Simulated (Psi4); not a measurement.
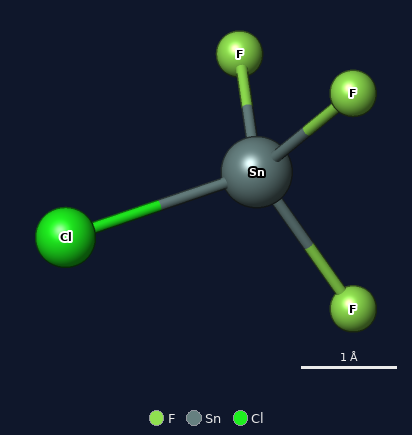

**Figure 1.** The structure (ball-and-stick view, seen at a tilt). Sticks mark near contacts.

**Property calculation, with input and output: SnClF$_{3}$**

The run: property calculation of SnClF$_{3}$, SMILES [F][Sn]([F])([F])[Cl]. Method and program: PBE0/def2-TZVPP, RKS, dispersion D4, core potentials def2 (Psi4 1.11).

The geometry was optimised with PBE0/def2-TZVP.

### Input file (calc.inp)
```
memory 4400 MB

molecule {
  0 1
  F
  Sn 1 1.88175
  F 2 1.881675 1 107.28723
  F 2 1.881959 3 107.18971 1 -114.82322
  Cl 2 2.261796 3 111.67436 4 -122.59825
  symmetry c1
}

set basis def2-TZVPP
set reference rks
set scf_type df
set dft_radial_points 99
set dft_spherical_points 590

energy_value, wavefunction = energy('pbe0-d4', return_wfn=True)
oeprop(wavefunction, 'DIPOLE', 'MULLIKEN_CHARGES', 'LOWDIN_CHARGES', 'WIBERG_LOWDIN_INDICES', title='PBE0-D4')
```

Command:
```bash
psi4 -n 2 calc.inp calc.out
```

### Log
```
Psi4 1.11 release

   => Loading Basis Set <=

    Name: DEF2-TZVPP
    Role: ORBITAL
    Keyword: BASIS

    !!!  WARNING: ECP capability is in beta. Please check occupations closely.  !!!

   => PBE0-D4(BJ,EEQ)ATM: Empirical Dispersion <=

        a1 =       0.400856
        a2 =       5.029288
       alp =      16.000000
        s6 =       1.000000
        s8 =       1.200655
        s9 =       1.000000
        ga =       3.000000
        gc =       2.000000
        wf =       6.000000

         ---------------------------------------------------------
                                   SCF
                              RKS Reference
                        2 Threads,   4196 MiB Core
         ---------------------------------------------------------

  ==> Geometry <==

    Molecular point group: c1
    Full point group: C1

    Geometry (in Angstrom), charge = 0, multiplicity = 1:

       Center              X                  Y                   Z               Mass
    ------------   -----------------  -----------------  -----------------  -----------------
         F            0.146008019250    -0.093781159664    -1.950347028880    18.998403162730
         SN           0.146008019250    -0.093781159664    -0.068597028880   119.902201630000
         F            0.146008019250    -1.890455357003     0.490565411060    18.998403162730
         F            1.777790514437     0.661577311693     0.486820963115    18.998403162730
         CL          -1.625152041508     1.040153666718     0.763812121903    34.968852682000

  Running in c1 symmetry.

  Rotational constants: A =      0.09668  B =      0.05893  C =      0.05889 [cm^-1]
  Rotational constants: A =   2898.27946  B =   1766.56017  C =   1765.62515 [MHz]
  Nuclear repulsion =  367.704389632320499

  Charge       = 0
  Multiplicity = 1
  Electrons    = 66
  Nalpha       = 33
  Nbeta        = 33

  ==> Algorithm <==

  SCF Algorithm Type is DF.
  DIIS enabled.
  MOM disabled.
  Fractional occupation disabled.
  Guess Type is SAD.
  Energy threshold   = 1.00e-06
  Density threshold  = 1.00e-06
  Integral threshold = 1.00e-12

  ==> Primary Basis <==

  Basis Set: DEF2-TZVPP
    Blend: DEF2-TZVPP
    Number of shells: 63
    Number of basis functions: 185
    Number of Cartesian functions: 215
    Spherical Harmonics?: true
    Max angular momentum: 3

  Core potential: DEF2-TZVPP
    Number of shells: 4
    Number of ECP primitives: 18
    Number of ECP core electrons: 28
    Max angular momentum: 3

  ==> DFT Potential <==

   => LibXC <=

    Version 7.1.2

   => Composite Functional: PBE0-D4BJEEQATM <=

    PBE0-d4bjeeqatm Hyb-GGA Exchange-Correlation Functional

    Deriv               =              1
    GGA                 =           TRUE
    Meta                =          FALSE

    Exchange Hybrid     =           TRUE
    MP2 Hybrid          =          FALSE

   => Exchange Functionals <=

    0.7500   Perdew, Burke & Ernzerhof

   => Exact (HF) Exchange <=

    0.2500               HF

   => Correlation Functionals <=

    1.0000   Perdew, Burke & Ernzerhof

   => LibXC Density Thresholds  <==

    XC_HYB_GGA_XC_PBEH:  1.00E-15

   => Molecular Quadrature <=

    Radial Scheme          =       TREUTLER
    Pruning Scheme         =           NONE
    Nuclear Scheme         =       TREUTLER

    Blocking Scheme        =         OCTREE
    BS radius alpha        =              1
    Pruning alpha          =              1
    Radial Points          =             99
    Spherical Points       =            590
    Total Points           =         280171
    Total Blocks           =           2127
    Max Points             =            256
    Max Functions          =            165
    Weights Tolerance      =       1.00E-15

   => Loading Basis Set <=

    Name: (DEF2-TZVPP AUX)
    Role: JKFIT
    Keyword: DF_BASIS_SCF

  ==> Integral Setup <==

  DFHelper Memory: AOs need 0.144 GiB; user supplied 2.159 GiB.
  SCF_SUBTYPE=INCORE selected. In-core MEM_DF algorithm will be used.
  Using in-core AOs.

  ==> MemDFJK: Density-Fitted J/K Matrices <==

    J tasked:                   Yes
    K tasked:                   Yes
    wK tasked:                   No
    Memory [MiB]:              2211
    Algorithm:                 Core
    Schwarz Cutoff:           1E-12
    Mask sparsity (%):       9.9401
    Fitting Condition:        1E-10

   => Auxiliary Basis Set <=

  Basis Set: (DEF2-TZVPP AUX)
    Blend: DEF2-UNIVERSAL-JKFIT
    Number of shells: 159
    Number of basis functions: 577
    Number of Cartesian functions: 743
    Spherical Harmonics?: true
    Max angular momentum: 5

  Cached 100.0% of DFT collocation blocks in 0.914 [GiB].

  Minimum eigenvalue in the overlap matrix is 3.7573072298E-03.
  Reciprocal condition number of the overlap matrix is 8.7733950311E-04.
    Using symmetric orthogonalization.

  ==> Pre-Iterations <==

  SCF Guess: Superposition of Atomic Densities via on-the-fly atomic UHF (no occupation information).

 WARNING: Atomic UHF is not converging! Try casting from a smaller basis or call Rob at CCMST.
   -------------------------
    Irrep   Nso     Nmo
   -------------------------
     A        185     185
   -------------------------
    Total     185     185
   -------------------------

  ==> Iterations <==

                           Total Energy        Delta E     RMS |[F,P]|

   @DF-RKS iter SAD:  -972.09397556851161   -9.72094e+02   0.00000e+00
   @DF-RKS iter   1:  -973.63307812017354   -1.53910e+00   4.79930e-03 DIIS/ADIIS
   @DF-RKS iter   2:  -973.41113139590050    2.21947e-01   6.73315e-03 DIIS/ADIIS
   @DF-RKS iter   3:  -973.87571395470138   -4.64583e-01   1.11758e-03 DIIS/ADIIS
   @DF-RKS iter   4:  -973.88841891883521   -1.27050e-02   1.95425e-04 DIIS/ADIIS
   @DF-RKS iter   5:  -973.88873360715002   -3.14688e-04   8.17986e-05 DIIS
   @DF-RKS iter   6:  -973.88882775847401   -9.41513e-05   1.80874e-05 DIIS
   @DF-RKS iter   7:  -973.88883100693647   -3.24846e-06   7.03894e-06 DIIS
   @DF-RKS iter   8:  -973.88883155713290   -5.50196e-07   1.62618e-06 DIIS
   @DF-RKS iter   9:  -973.88883159264560   -3.55127e-08   3.82482e-07 DIIS
  Energy and wave function converged.

  ==> Post-Iterations <==

   Electrons on quadrature grid:
      Ntotal   =   66.0000033241 ; deviation = 3.324e-06

    Orbital Energies [Eh]
    ---------------------

    Doubly Occupied:

       1A   -101.753028     2A    -24.778927     3A    -24.778825
       4A    -24.778759     5A     -9.579056     6A     -7.311855
       7A     -7.305369     8A     -7.305368     9A     -5.245743
      10A     -3.580336    11A     -3.579338    12A     -3.579320
      13A     -1.243225    14A     -1.243149    15A     -1.228659
      16A     -1.144067    17A     -1.144043    18A     -1.143989
      19A     -1.109849    20A     -1.109798    21A     -0.883755
      22A     -0.591368    23A     -0.496260    24A     -0.496171
      25A     -0.486278    26A     -0.453293    27A     -0.453262
      28A     -0.447053    29A     -0.446992    30A     -0.445354
      31A     -0.431774    32A     -0.390971    33A     -0.390962

    Virtual:

      34A     -0.125081    35A      0.003248    36A      0.003447
      37A      0.026830    38A      0.098028    39A      0.115198
      40A      0.115277    41A      0.159452    42A      0.211888
      43A      0.211906    44A      0.215366    45A      0.252537
      46A      0.252800    47A      0.341381    48A      0.341404
      49A      0.351010    50A      0.419761    51A      0.419796
      52A      0.456362    53A      0.488547    54A      0.488641
      55A      0.535950    56A      0.582296    57A      0.582372
      58A      0.614978    59A      0.638995    60A      0.639003
      61A      0.668093    62A      0.697613    63A      0.697748
      64A      0.739321    65A      0.739351    66A      0.757014
      67A      0.774557    68A      0.846496    69A      0.846726
      70A      0.875893    71A      0.940442    72A      0.940554
      73A      0.974910    74A      0.980345    75A      0.990384
      76A      0.990543    77A      1.055326    78A      1.058683
      79A      1.058874    80A      1.248065    81A      1.248204
      82A      1.288091    83A      1.722830    84A      1.722855
      85A      1.808473    86A      1.817753    87A      1.817831
      88A      1.924264    89A      1.955252    90A      1.955387
      91A      1.983508    92A      1.988169    93A      1.988339
      94A      1.990912    95A      2.033572    96A      2.033664
      97A      2.046075    98A      2.055478    99A      2.098711
     100A      2.099036   101A      2.108149   102A      2.131683
     103A      2.136127   104A      2.136235   105A      2.206724
     106A      2.206743   107A      2.225273   108A      2.259199
     109A      2.259788   110A      2.494515   111A      2.494956
     112A      2.503781   113A      2.530359   114A      2.599963
     115A      2.600575   116A      2.609884   117A      2.659919
     118A      2.660113   119A      2.744829   120A      3.205897
     121A      3.250999   122A      3.257431   123A      3.257589
     124A      3.289328   125A      3.289388   126A      3.328958
     127A      3.598476   128A      3.598751   129A      3.919028
     130A      4.010215   131A      4.063788   132A      4.064050
     133A      6.848337   134A      6.852754   135A      6.852800
     136A      6.866397   137A      6.867221   138A      6.867273
     139A      6.870595   140A      6.870653   141A      6.873897
     142A      6.874705   143A      6.874767   144A      6.876078
     145A      6.880200   146A      6.880241   147A      6.894764
     148A      6.895563   149A      6.897154   150A      6.897196
     151A      6.908965   152A      6.916221   153A      6.916283
     154A      8.029906   155A      8.029926   156A      8.113447
     157A      8.113489   158A      8.156039   159A      8.259458
     160A      8.280676   161A      8.280702   162A      8.303264
     163A      8.303306   164A      8.321725   165A      8.440053
     166A      8.460987   167A      8.461674   168A      8.477841
     169A      8.478124   170A      8.493585   171A      8.723081
     172A      8.729644   173A      8.729775   174A     10.713840
     175A     10.713862   176A     10.923530   177A     24.953453
     178A     36.559093   179A     36.925394   180A     36.925861
     181A     36.931646   182A     56.869085   183A     56.967840
     184A     56.968201   185A    113.626798

    Final Occupation by Irrep:
              A
    DOCC [    33 ]
    NA   [    33 ]
    NB   [    33 ]

  @DF-RKS Final Energy:  -973.88883159264560

   => Energetics <=

    Nuclear Repulsion Energy =            367.7043896323204990
    One-Electron Energy =               -2162.9682531255189133
    Two-Electron Energy =                 880.0967127063253201
    DFT Exchange-Correlation Energy =     -58.7177996346112607
    Empirical Dispersion Energy =          -0.0038811711612137
    VV10 Nonlocal Energy =                  0.0000000000000000
    Total Energy =                       -973.8888315926456016

Computation Completed

Properties will be evaluated at   0.000000,   0.000000,   0.000000 [a0]

Properties computed using the SCF density matrix

 Multipole Moments:

 ------------------------------------------------------------------------------------
     Multipole            Electronic (a.u.)      Nuclear  (a.u.)        Total (a.u.)
 ------------------------------------------------------------------------------------

 L = 1.  Multiply by 2.5417464519 to convert [e a0] to [Debye]
 Dipole X            :         10.4643464          -10.9361272           -0.4717809
 Dipole Y            :         -6.7224158            7.0212660            0.2988502
 Dipole Z            :         -4.9164832            5.1382136            0.2217304
 Magnitude           :                                                    0.6008769

 ------------------------------------------------------------------------------------

	total time  =         12 seconds =       0.20 minutes

Properties will be evaluated at   0.000000,   0.000000,   0.000000 [a0]

Properties computed using the PBE0-D4 density matrix

 Multipole Moments:

 ------------------------------------------------------------------------------------
     Multipole            Electronic (a.u.)      Nuclear  (a.u.)        Total (a.u.)
 ------------------------------------------------------------------------------------

 L = 1.  Multiply by 2.5417464519 to convert [e a0] to [Debye]
 Dipole X            :         10.4643464          -10.9361272           -0.4717809
 Dipole Y            :         -6.7224158            7.0212660            0.2988502
 Dipole Z            :         -4.9164832            5.1382136            0.2217304
 Magnitude           :                                                    0.6008769

 ------------------------------------------------------------------------------------
  Mulliken Charges: (a.u.)
   Center  Symbol    Alpha    Beta     Spin     Total
       1     F     4.71401  4.71401  0.00000 -0.42802
       2    SN    10.21943 10.21943  0.00000  1.56114
       3     F     4.71397  4.71397  0.00000 -0.42793
       4     F     4.71406  4.71406  0.00000 -0.42811
       5    CL     8.63854  8.63854  0.00000 -0.27707

   Total alpha = 33.00000, Total beta = 33.00000, Total charge =  0.00000

  Lowdin Charges: (a.u.)
   Center  Symbol    Alpha    Beta     Spin     Total
       1     F     4.60432  4.60432  0.00000 -0.20864
       2    SN    10.76128 10.76128  0.00000  0.47743
       3     F     4.60427  4.60427  0.00000 -0.20854
       4     F     4.60438  4.60438  0.00000 -0.20876
       5    CL     8.42575  8.42575  0.00000  0.14851

  Total alpha = 33.00000, Total beta = 33.00000, Total charge =  0.00000

  Wiberg Bond Indices using Orthogonal Lowdin Orbitals:

  Irrep: 1 Size: 5 x 5

                 1                   2                   3                   4                   5

    1     0.00000000000000     1.38830704404171     0.03091827402253     0.03097361202533     0.04318631536089
    2     1.38830704404171     0.00000000000000     1.38848255064756     1.38802344811662     1.74827060231005
    3     0.03091827402253     1.38848255064756     0.00000000000000     0.03097609239717     0.04315156497425
    4     0.03097361202533     1.38802344811662     0.03097609239717     0.00000000000000     0.04312620279942
    5     0.04318631536089     1.74827060231005     0.04315156497425     0.04312620279942     0.00000000000000

  Atomic Valences:

 #  #
 Irrep: 1
      1:    1.493385245450458
      2:    5.913083645115942
      3:    1.493528482041504
      4:    1.493099355338534
      5:    1.877734685444605

    Psi4 run time: 0:00:11.64
```

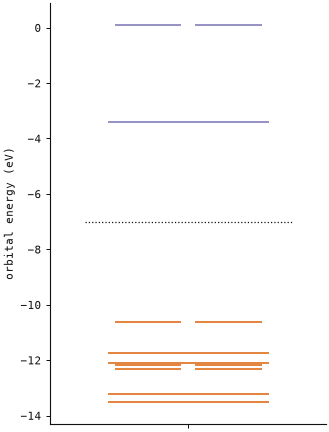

**Figure 2.** Orbital energies near the frontier; the dotted line parts filled from empty levels, and levels within 0.02 eV of each other stand side by side. Highest filled −10.64 eV, lowest empty −3.40 eV, 7.24 eV apart.

### Summary

```json
{"quantity": "outcome", "value": "converged"}
{"quantity": "total energy", "value": "−973.888832 hartree"}
{"quantity": "dispersion energy", "value": "−0.003881 hartree"}
{"quantity": "basis functions", "value": "185"}
{"quantity": "HOMO", "value": "−10.64 eV"}
{"quantity": "LUMO", "value": "−3.40 eV"}
{"quantity": "dipole moment", "value": "1.53 D"}
{"quantity": "hardware", "value": "2 threads of Intel Xeon @ 2.50GHz (Skylake/Cascade Lake), 160 GiB of memory available, shared host"}
{"quantity": "wall time", "value": "14 s (CPU time 37 s)"}
{"quantity": "peak memory", "value": "1.3 GiB"}
```
